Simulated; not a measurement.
**CaBi2: one candidate of a structure search**

Where does this trial cell of CaBi2 go when cell and atoms are let free?

Program: an electronic-structure code. Level of theory: DFT PBE, scalar-relativistic, plane waves, PAW. These are calculated values, not measurements.

## (1) Starting point

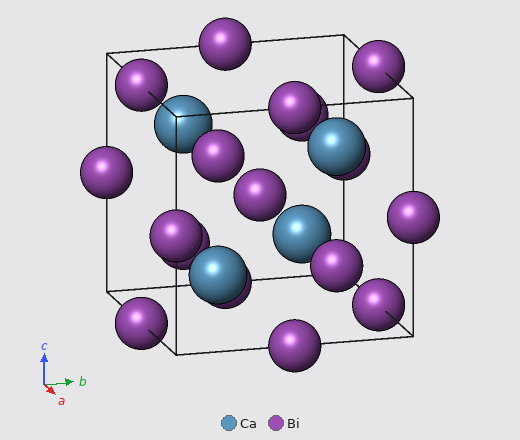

The starting structure, seen slightly off an axis (calcium blue, bismuth purple). The cell drawn here is the conventional one.

Structure file:

```cif
data_structure
_symmetry_space_group_name_H-M 'P 1'
_symmetry_Int_Tables_number 1
_cell_length_a 5.2209
_cell_length_b 5.2209
_cell_length_c 5.2209
_cell_angle_alpha 60.000
_cell_angle_beta 60.000
_cell_angle_gamma 60.000
_cell_volume 100.63
loop_
_atom_site_label
_atom_site_type_symbol
_atom_site_fract_x
_atom_site_fract_y
_atom_site_fract_z
_atom_site_occupancy
Ca1 Ca 0.25000 0.25000 0.25000 1
Bi1 Bi 0.50000 0.50000 0.50000 1
Bi2 Bi 0.75000 0.75000 0.75000 1
```

A structure generator made this guess: random cell by space group and Wyckoff sites (F-43m, No. 216). Lengths come from tabulated atomic sizes and are only a guess.

## (2) The guess as it stands, on a coarse mesh

The input, input.yaml:

```yaml
crystal:
  lattice:
    - [0.0, 3.69169942, 3.69169942]
    - [3.69169942, 0.0, 3.69169942]
    - [3.69169942, 3.69169942, 0.0]
  atoms:
    - { symbol: Ca, position: [0.25, 0.25, 0.25] }
    - { symbol: Bi, position: [0.5, 0.5, 0.5] }
    - { symbol: Bi, position: [0.75, 0.75, 0.75] }
basis:
  ecutwfc: 420
kpoints:
  mp_grid: { grid: [4, 4, 4] }
hamiltonian:
  xc: pbe
scf:
  occupations: { method: gaussian, width: 0.1 }
  lower_state_search: "off"
output:
  forces: true
  stress: true
  eigenvalues: true
```

On the command line:

```console
dft run input.yaml --threads 1 --pin off --max-ram 2048MiB --backend cpu --events-out ev --progress --plain --runs-dir out
```

Output, cut to the lines that bear on the results:

```text
Warning: RAYON_NUM_THREADS=1 ignored (pool sized by the plan → 1); use --threads N
[...]
Pseudopotentials: kind: paw
Pseudopotential: Ca, paw, valence charge 10, recommended cutoff 420 eV (normal), Ca.paw
Pseudopotential: Bi, paw, valence charge 15, recommended cutoff 420 eV (normal), Bi.paw
Functional definition: PBE
[...]
Crystal: 3 atoms, lattice volume = 100.626 Å³
Basis set: ecut = 420 eV, 1989 PW (Γ), exchange–correlation on 72×72×72 points (8 copies of the dense FFT grid, shifted against one another)
Bands: 24, of which v1, the nominal top of the filled ones, is band 20 counted from 1 (19 counted from 0)
Symmetry: 24 space group operations
Space group: F-43m (ITA 216), of the structure as read, at distance tolerance 4.7e-5 Å
k-points: 8 of 64 (time reversal used)
[...]
SCF iter   1: F=—  HF=-26610.523484 eV  |F-HF|=—  |Δ(HF+E_count)|=         —  Δρ=1.33e-3  dr2=1.77e-3  ethr=1.77e-3  ⟨swp⟩=7.6  Hψ=960  notcnv=0
[...]
SCF iter   6: F=-26610.525819 eV  HF=-26610.525819 eV  |F-HF|=1.32e-9  |Δ(HF+E_count)|=   1.45e-8  Δρ=2.29e-6  dr2=5.55e-9  ethr=1.93e-10  ⟨swp⟩=4.1  Hψ=891  notcnv=0
[...]
SCF converged after 6 iterations
Free energy (F): -26610.525819 eV
[...]
E sigma→0 (E₀):  -26610.519273 eV
Entropy (-TS):   -0.013091 eV (-4.364 meV/atom)
Fermi energy:    9.575051 eV
[...]
--- Forces (eV/Å), atoms counted from 1 ---
  atom   1  Ca     0.00000000    -0.00000000     0.00000000
  atom   2  Bi    -0.00000000    -0.00000000     0.00000000
  atom   3  Bi     0.00000000    -0.00000000    -0.00000000
[...]
--- Stress (GPa, compression-positive) ---
        5.177640      -0.000000      -0.000000
        0.000000       5.177640       0.000000
       -0.000000       0.000000       5.177640
  P = ⅓ Tr σ = 5.1776 GPa (51.776 kbar)
--- Band table (eV; the first three rows and the last of 8) ---
  k-point 0: bands = ["-32.3684", "-13.5912", "-13.5912", "-13.5912", "-13.4754", "-13.4754", "-13.4254", "-13.4254", "-13.4254", "-13.3152", "-13.3152", "-13.2105", "-13.2105", "-13.2105", "-3.4322", "0.9922", "7.0733", "7.0733", "7.0733", "8.7765", "8.7765", "8.7765", "10.9075", "11.2941"]
[...]
```

It took 1.7 s on 1 thread of Arm Neoverse V2, shared host; peak memory 0.3 GiB.

Read-out: pressure 5.2 GPa, largest force 0.00 eV/Å, gap on this mesh none (metal). A guess like this is first relaxed loosely on the coarse mesh.

## (3) Coarse relaxation

input.yaml: that of step 2 with these lines changed.

```diff
@@ -22 +22,6 @@
   eigenvalues: true
+relax:
+  adjacent_minimum: "off"
+  f_tol: 0.04
+  max_steps: 70
+  cell: { stress_tol: 0.4 }
```

On the command line:

```console
dft run input.yaml --threads 1 --pin off --max-ram 2048MiB --backend cpu --events-out ev --progress --plain --runs-dir out
```

Output:

```text
Warning: RAYON_NUM_THREADS=1 ignored (pool sized by the plan → 1); use --threads N
Engine: dft, aarch64-unknown-linux-gnu
[... 4 set-up lines as earlier in the session ...]
  parameter kappa = 0.804
  parameter beta = 0.06672455060314922
  exchange = pbe_x(kappa = kappa, mu = beta*pi^2/3)
  correlation = pbe_c(beta = beta)
Crystal: 3 atoms, lattice volume = 100.626 Å³
Basis set: ecut = 420 eV, 1989 PW (Γ), exchange–correlation on 72×72×72 points (8 copies of the dense FFT grid, shifted against one another)
Bands: 24, of which v1, the nominal top of the filled ones, is band 20 counted from 1 (19 counted from 0)
[... 2 set-up lines as earlier in the session ...]
k-points: 8 of 64 (time reversal used)
Non-local potential: Ca, projectors of the file, l = 0: 3, l = 1: 2, l = 2: 2
Non-local potential: Bi, projectors of the file, l = 0: 2, l = 1: 2, l = 2: 2, l = 3: 2
PAW form: soft (Blöchl's): semilocal exchange-correlation on the pseudo side does not see the compensation charge
PAW one-centre angular grid: Ca, 110 points (default); XC on 64 Gauss nodes
PAW one-centre angular grid: Bi, 590 points (default); XC on 64 Gauss nodes
Initial density: superposition of atomic densities (neutral atoms: chi_scale 0, normalization atom), corrected by the library's trained network
Initial wavefunctions: pseudopotential atomic-orbital guess
Functional: x = pbe(κ = 0.804, μ = 0.2195149727645171), c = pbe(β = 0.06672455060314922)
SCF iter   1: F=—  HF=-26610.523484 eV  |F-HF|=—  |Δ(HF+E_count)|=         —  Δρ=1.33e-3  dr2=1.77e-3  ethr=1.77e-3  ⟨swp⟩=7.6  Hψ=960  notcnv=0
preconditioner: auto → LDOS  [insulator: Δε(μ)=0.292 eV  Ē_g=19.096 eV  σ=0.100 eV  W_gap=0.54  n_scr=14 (ndim 8)  ℏωp=22.8 eV  f_vac=0.038  D(μ)=2.63/eV (n_scr^D=14)  ε∞_Penn≈2.4  β→1.0]
SCF iter   2: F=—  HF=-26610.525741 eV  |F-HF|=—  |Δ(HF+E_count)|=   2.26e-3  Δρ=3.87e-4  dr2=1.24e-4  ethr=4.41e-6  ⟨swp⟩=3.0  Hψ=498  notcnv=0
SCF iter   3: F=—  HF=-26610.525830 eV  |F-HF|=—  |Δ(HF+E_count)|=   8.91e-5  Δρ=1.69e-4  dr2=3.37e-5  ethr=3.10e-7  ⟨swp⟩=2.0  Hψ=347  notcnv=0
SCF iter   4: F=—  HF=-26610.525819 eV  |F-HF|=—  |Δ(HF+E_count)|=   1.12e-5  Δρ=4.22e-5  dr2=2.13e-6  ethr=8.42e-8  ⟨swp⟩=2.0  Hψ=346  notcnv=0
iter 5 did not close the SCF: its close was put off for the readings that it lacked (scf_convergence_deferred on its scf_iter line)
SCF iter   5: F=-26610.525819 eV  HF=-26610.525819 eV  |F-HF|=2.88e-9  |Δ(HF+E_count)|=   2.36e-7  Δρ=7.87e-6  dr2=7.73e-8  ethr=5.33e-9  ⟨swp⟩=2.0  Hψ=327  notcnv=0
SCF iter   6: F=-26610.525819 eV  HF=-26610.525819 eV  |F-HF|=1.32e-9  |Δ(HF+E_count)|=   1.45e-8  Δρ=2.29e-6  dr2=5.55e-9  ethr=1.93e-10  ⟨swp⟩=4.1  Hψ=891  notcnv=0
SCF 1 converged in 6 iterations: F = -26610.525819 eV  dr2 = 5.55e-9
relax step   1: F+E_penalty+E_count = -26610.52581892 eV  Δ(F+E_penalty+E_count) = +0.000e0 eV  max|allowed force component| = 6.307e-16 eV/Å  Δτ_max = 0.0000 Å  P = +5.178 GPa  Ω = 100.626 Å³  (6 SCF iters, dr2 threshold 1.00e-7 eV, accepted)
Crystal: 3 atoms, lattice volume = 116.391 Å³
Basis set: ecut = 420 eV, 2229 PW (Γ), exchange–correlation on 72×72×72 points (8 copies of the dense FFT grid, shifted against one another)
Initial density: handed on by an earlier stage of this run
Initial wavefunctions: those handed on with the density
iter 1 solved again at ethr=4.36e-4 eV; its pass at ethr=3.10e-3 eV (dr2=1.74e-1 eV) is discarded
SCF iter   1: F=—  HF=-26610.780179 eV  |F-HF|=—  |Δ(HF+E_count)|=         —  Δρ=6.28e-3  dr2=1.71e-1  ethr=4.36e-4  ⟨swp⟩=1.0  Hψ=1312  notcnv=0
preconditioner: auto → LDOS  [insulator: Δε(μ)=0.179 eV  Ē_g=6.868 eV  σ=0.100 eV  W_gap=0.53  n_scr=14 (ndim 8)  ℏωp=11.9 eV  f_vac=0.068  D(μ)=2.77/eV (n_scr^D=14)  ε∞_Penn≈4.0  β→1.0]
SCF iter   2: F=—  HF=-26610.720961 eV  |F-HF|=—  |Δ(HF+E_count)|=   5.92e-2  Δρ=2.40e-3  dr2=9.85e-3  ethr=4.28e-4  ⟨swp⟩=2.5  Hψ=381  notcnv=0
SCF iter   3: F=—  HF=-26610.720646 eV  |F-HF|=—  |Δ(HF+E_count)|=   3.14e-4  Δρ=1.38e-3  dr2=2.68e-3  ethr=2.46e-5  ⟨swp⟩=2.0  Hψ=384  notcnv=0
SCF iter   4: F=—  HF=-26610.719714 eV  |F-HF|=—  |Δ(HF+E_count)|=   9.32e-4  Δρ=1.87e-4  dr2=5.03e-5  ethr=6.69e-6  ⟨swp⟩=2.0  Hψ=357  notcnv=0
SCF iter   5: F=—  HF=-26610.719731 eV  |F-HF|=—  |Δ(HF+E_count)|=   1.73e-5  Δρ=5.77e-5  dr2=4.08e-6  ethr=1.26e-7  ⟨swp⟩=2.0  Hψ=322  notcnv=0
SCF iter   6: F=—  HF=-26610.719731 eV  |F-HF|=—  |Δ(HF+E_count)|=   8.64e-7  Δρ=1.30e-5  dr2=3.35e-7  ethr=1.02e-8  ⟨swp⟩=2.0  Hψ=346  notcnv=0
SCF iter   7: F=-26610.719731 eV  HF=-26610.719731 eV  |F-HF|=1.41e-8  |Δ(HF+E_count)|=   4.52e-8  Δρ=2.90e-6  dr2=2.62e-8  ethr=7.50e-10  ⟨swp⟩=6.6  Hψ=896  notcnv=0
SCF 2 converged in 7 iterations: F = -26610.719731 eV  dr2 = 2.62e-8
relax step   2: F+E_penalty+E_count = -26610.71973063 eV  Δ(F+E_penalty+E_count) = -1.939e-1 eV  max|allowed force component| = 1.129e-16 eV/Å  Δτ_max = 0.0000 Å  P = -0.500 GPa  Ω = 116.391 Å³  energy of the carried Pulay correction = -2.019e-3 eV  (7 SCF iters, dr2 threshold 3.00e-7 eV, accepted)
Crystal: 3 atoms, lattice volume = 114.809 Å³
iter 1 solved again at ethr=3.24e-6 eV; its pass at ethr=3.10e-3 eV (dr2=1.30e-3 eV) is discarded
SCF iter   1: F=—  HF=-26610.723321 eV  |F-HF|=—  |Δ(HF+E_count)|=         —  Δρ=5.79e-4  dr2=1.41e-3  ethr=3.24e-6  ⟨swp⟩=2.8  Hψ=1175  notcnv=0
preconditioner: auto → LDOS  [insulator: Δε(μ)=0.216 eV  Ē_g=6.657 eV  σ=0.100 eV  W_gap=0.62  n_scr=14 (ndim 8)  ℏωp=12.0 eV  f_vac=0.054  D(μ)=3.31/eV (n_scr^D=14)  ε∞_Penn≈4.3  β→1.0]
SCF iter   2: F=—  HF=-26610.722891 eV  |F-HF|=—  |Δ(HF+E_count)|=   4.30e-4  Δρ=2.41e-4  dr2=1.60e-4  ethr=3.24e-6  ⟨swp⟩=2.2  Hψ=262  notcnv=0
SCF iter   3: F=—  HF=-26610.722879 eV  |F-HF|=—  |Δ(HF+E_count)|=   1.16e-5  Δρ=1.77e-4  dr2=4.66e-5  ethr=4.00e-7  ⟨swp⟩=2.1  Hψ=336  notcnv=0
SCF iter   4: F=—  HF=-26610.722862 eV  |F-HF|=—  |Δ(HF+E_count)|=   1.72e-5  Δρ=2.74e-5  dr2=9.86e-7  ethr=1.16e-7  ⟨swp⟩=2.0  Hψ=349  notcnv=0
SCF iter   5: F=-26610.722862 eV  HF=-26610.722862 eV  |F-HF|=1.14e-8  |Δ(HF+E_count)|=   4.27e-7  Δρ=7.50e-6  dr2=4.87e-8  ethr=7.50e-10  ⟨swp⟩=7.4  Hψ=912  notcnv=0
SCF 3 converged in 5 iterations: F = -26610.722862 eV  dr2 = 4.87e-8
relax step   3: F+E_penalty+E_count = -26610.72286237 eV  Δ(F+E_penalty+E_count) = -3.132e-3 eV  max|allowed force component| = 3.165e-16 eV/Å  Δτ_max = 0.0000 Å  P = -0.092 GPa  Ω = 114.809 Å³  energy of the carried Pulay correction = -1.829e-3 eV  (5 SCF iters, dr2 threshold 3.00e-7 eV, accepted)
Basis set: ecut = 420 eV, 2229 PW (Γ), exchange–correlation on 80×80×80 points (8 copies of the dense FFT grid, shifted against one another)
Initial wavefunctions: pseudopotential atomic-orbital guess (no wavefunctions were taken with the density)
iter 1 solved again at ethr=4.82e-7 eV; its pass at ethr=3.10e-3 eV (dr2=1.93e-4 eV) is discarded
SCF iter   1: F=—  HF=-26610.713077 eV  |F-HF|=—  |Δ(HF+E_count)|=         —  Δρ=7.02e-4  dr2=3.57e-5  ethr=4.82e-7  ⟨swp⟩=3.1  Hψ=1452  notcnv=0
preconditioner: auto → LDOS  [insulator: Δε(μ)=0.215 eV  Ē_g=6.679 eV  σ=0.100 eV  W_gap=0.62  n_scr=14 (ndim 8)  ℏωp=12.0 eV  f_vac=0.055  D(μ)=3.26/eV (n_scr^D=14)  ε∞_Penn≈4.2  β→1.0]
SCF iter   2: F=—  HF=-26610.724366 eV  |F-HF|=—  |Δ(HF+E_count)|=   1.13e-2  Δρ=4.65e-5  dr2=7.54e-6  ethr=8.93e-8  ⟨swp⟩=3.8  Hψ=383  notcnv=0
SCF iter   3: F=—  HF=-26610.724379 eV  |F-HF|=—  |Δ(HF+E_count)|=   1.26e-5  Δρ=2.97e-5  dr2=2.46e-6  ethr=1.88e-8  ⟨swp⟩=2.1  Hψ=237  notcnv=0
SCF iter   4: F=—  HF=-26610.724390 eV  |F-HF|=—  |Δ(HF+E_count)|=   1.05e-5  Δρ=1.39e-5  dr2=1.73e-7  ethr=6.14e-9  ⟨swp⟩=2.0  Hψ=244  notcnv=0
SCF iter   5: F=—  HF=-26610.724390 eV  |F-HF|=—  |Δ(HF+E_count)|=   2.31e-8  Δρ=2.44e-6  dr2=5.70e-9  ethr=4.33e-10  ⟨swp⟩=2.0  Hψ=310  notcnv=0
SCF iter   6: F=-26610.724390 eV  HF=-26610.724390 eV  |F-HF|=4.66e-10  |Δ(HF+E_count)|=   5.61e-8  Δρ=6.95e-7  dr2=1.66e-9  ethr=4.80e-12  ⟨swp⟩=5.5  Hψ=817  notcnv=0
SCF 4 converged in 6 iterations: F = -26610.724390 eV  dr2 = 1.66e-9
relax step   4: F+E_penalty+E_count = -26610.72438974 eV  Δ(F+E_penalty+E_count) = -1.527e-3 eV  max|allowed force component| = 3.365e-16 eV/Å  Δτ_max = 0.0000 Å  P = -0.095 GPa  Ω = 114.809 Å³  stress off target by 9.55e-2 GPa  SCF on the basis re-selected at this cell (its energy is not comparable with the rows above)  (6 SCF iters)
basis re-selected at this cell: Δ(F+E_penalty+E_count) = -1.527e-3 eV, ΔP = -0.003 GPa vs the last step (what re-selecting the basis moved, of the pressure what is left beyond the Pulay correction that the steps carried, after the strain that the cell walked since its last selection, with what the two solves' SCF thresholds leave and, on support functions, any second-order correction that the steps lacked; it is no measure of the basis error at this ecutwfc). The dense FFT grid was sized anew with the basis: this SCF ran on 40×40×40 points, the steps before it on 36×36×36, so part of this shift can come from that change (see relax.cell in the input reference). This SCF's stress stands 9.55e-2 GPa from its target on what of the cell is left free (relax.cell.stress_tol is 4.00e-1 GPa) and its largest allowed force component is 3.37e-16 eV/Å (relax.f_tol is 4.00e-2 eV/Å): within both
SCF converged after 6 iterations
Free energy (F): -26610.724390 eV
Harris-Foulkes:  -26610.724390 eV  (|F-HF|=4.66e-10)
Internal energy: -26610.708059 eV  (E = F + TS)
E sigma→0 (E₀):  -26610.716224 eV
Entropy (-TS):   -0.016331 eV (-5.444 meV/atom)
Fermi energy:    7.949538 eV
--- Per-component energies (eV) ---
  E_band       = -424.429690
  E_kinetic    = 881.803788
  E_local      = -4269.032828  (includes V_loc(G=0)·N_el)
  E_nonlocal   = 1181.299101
  E_hartree    = 1438.021754
  E_xc         = -438.985420
  E_vxc        = -458.629622  (∫ρ·V_xc dr)
  E_paw        = -22184.218138  (= ΣΔE_a)
  E_vpaw       = -635.914885  (= ΣTr[D̂ρ^β])
  E_aug_tail   = -0.000878  (compensation charges beyond the density's cutoff)
  E_ewald      = -3219.595439
  E_smearing   = -0.016331  (= −TS)
  E_closure    = 0.000000  (closes the sum)
  Σ components = -26610.724390   (vs F -26610.724390, Δ=0.00e0)
--- Forces (eV/Å), atoms counted from 1 ---
  atom   1  Ca     0.00000000    -0.00000000     0.00000000
  atom   2  Bi    -0.00000000     0.00000000    -0.00000000
  atom   3  Bi     0.00000000    -0.00000000     0.00000000
  max |Σ_I F_I| component: 1.01e-16 eV/Å
--- Stress (GPa, compression-positive) ---
       -0.095471      -0.000000      -0.000000
       -0.000000      -0.095471      -0.000000
       -0.000000      -0.000000      -0.095471
  P = ⅓ Tr σ = -0.0955 GPa (-0.955 kbar)
--- Band table (eV; the first three rows and the last of 8) ---
  k-point 0: bands = ["-34.3399", "-15.3588", "-15.3588", "-15.3588", "-14.9442", "-14.9442", "-14.9442", "-14.9324", "-14.9324", "-14.8087", "-14.8087", "-14.7957", "-14.7957", "-14.7957", "-4.3568", "-0.9065", "5.7703", "5.7703", "5.7703", "7.2879", "7.2879", "7.2879", "8.9790", "9.6799"]
  k-point 1: bands = ["-34.3399", "-15.3587", "-15.3587", "-15.3510", "-14.9510", "-14.9510", "-14.9443", "-14.9221", "-14.9221", "-14.8175", "-14.8175", "-14.8077", "-14.7898", "-14.7898", "-4.0643", "-1.4313", "5.0491", "5.3530", "5.3530", "7.7565", "7.7565", "8.1070", "10.2209", "10.2209"]
  k-point 2: bands = ["-34.3398", "-15.3584", "-15.3584", "-15.3435", "-14.9570", "-14.9570", "-14.9404", "-14.9133", "-14.9133", "-14.8234", "-14.8215", "-14.8215", "-14.7885", "-14.7885", "-3.6233", "-2.0788", "4.5364", "5.0658", "5.0658", "8.1260", "8.1260", "9.7052", "10.0599", "10.4487"]
  k-point 7: bands = ["-34.3398", "-15.3525", "-15.3522", "-15.3418", "-14.9720", "-14.9649", "-14.9161", "-14.9115", "-14.9096", "-14.8395", "-14.8329", "-14.8263", "-14.7889", "-14.7789", "-2.9544", "-2.8394", "4.0717", "4.3142", "6.9492", "7.3384", "8.3263", "8.7022", "10.2988", "10.6942"]
--- Relaxed structure (3 steps of the walk, 3 accepted, 1 SCFs on fresh bases) ---
  F+E_penalty+E_count = -26610.72438974 eV   max|allowed force component| = 3.365e-16 eV/Å   (the final SCF, on the basis selected at the relaxed cell)
  cell:  # Å, volume = 114.8091 Å³
    - [-1.6305190505265886e-33, 3.857583972095956, 3.857583972095956]
    - [3.857583972095956, -1.579565330197633e-33, 3.857583972095956]
    - [3.857583972095956, 3.857583972095956, -3.566760423026913e-34]
  atoms:
    - { symbol: Ca, position: [0.25000000000000006, 0.25000000000000006, 0.25000000000000006] }
    - { symbol: Bi, position: [0.5000000000000001, 0.5000000000000001, 0.5000000000000001] }
    - { symbol: Bi, position: [0.7500000000000002, 0.7500000000000002, 0.7500000000000002] }
```

It took 8.1 s on 1 thread of Arm Neoverse V2, shared host; peak memory 0.33 GiB.

Step by step:

| step | E - E(step 1) (eV/cell) | largest force component (eV/Å) | pressure (GPa) | volume (Å³) |
| --- | --- | --- | --- | --- |
| 1 | 0.0000 | 0.0000 | 5.18 | 100.63 |
| 2 | -0.1939 | 0.0000 | -0.50 | 116.39 |
| 3 | -0.1970 | 0.0000 | -0.09 | 114.81 |
| 4 | -0.1986 | 0.0000 | -0.10 | 114.81 |

Step 1 is the start. Step 4 repeats the geometry before it on a plane-wave basis chosen anew for that cell, so its energy need not be comparable with the rows above.

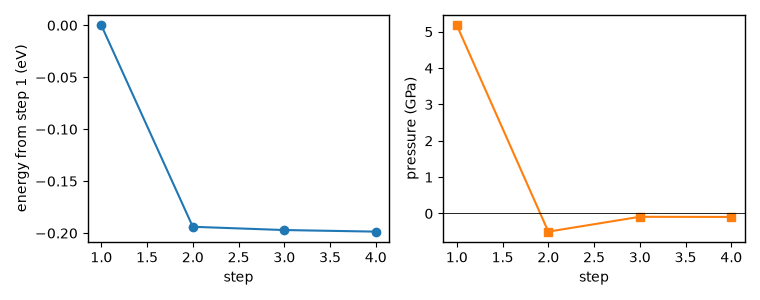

Energy and pressure along the relaxation.

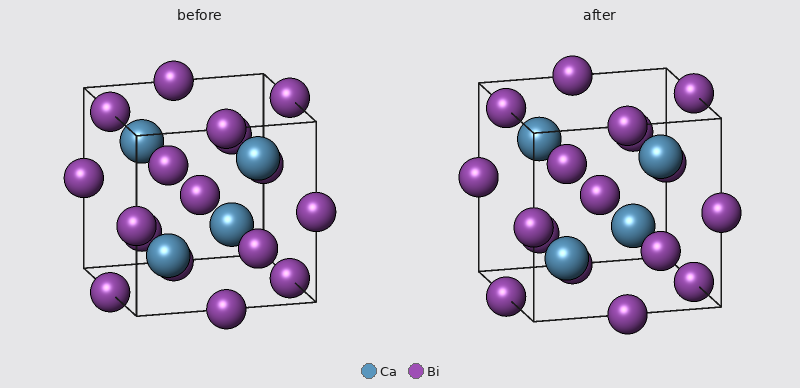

Before and after, at one scale.

Lengths and angles in the start's conventional setting:

|  | before | after | change |
| --- | --- | --- | --- |
| a (Å) | 7.383 | 7.715 | +4.5 % |
| b (Å) | 7.383 | 7.715 | +4.5 % |
| c (Å) | 7.383 | 7.715 | +4.5 % |
| volume (Å³/atom) | 33.54 | 38.27 | +14.1 % |
| shortest distance (Å) | 3.197 | 3.341 | +4.5 % |
| space group (0.01 Å) | F-43m | F-43m | same |

Forces and stress were held to the start's 24 operations: a distortion of lower symmetry was not tested.

[end of part 1 of 2]
